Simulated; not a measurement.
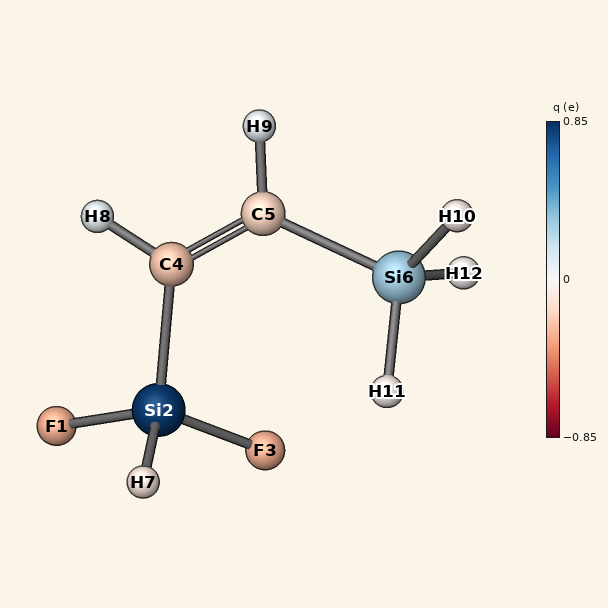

Atoms are coloured by their Mulliken charges. Computed geometry: PBE-D4/def2-SVP optimisation. No frequency run is at hand to confirm it as a minimum. Properties computed with RKS PBE-D4/def2-SVP.

Which atom carries the highest charge (most positive or least negative)?

Si2 (0.82 e).

And the lowest?

F1, F3 (−0.29 e).

List the Mulliken charges.

```csv
atom,value (e)
F1,−0.29
Si2,0.82
F3,−0.29
C4,−0.23
C5,−0.18
Si6,0.30
H7,−0.09
H8,0.06
H9,0.06
H10,−0.06
H11,−0.05
H12,−0.03
```

Mulliken values depend strongly on the basis set and can even reverse the polarity of a bond.

The run behind this (12 atoms in its input) took 19 s on 2 threads of AMD EPYC 7R13. The host was shared with other jobs. The program was a development build.
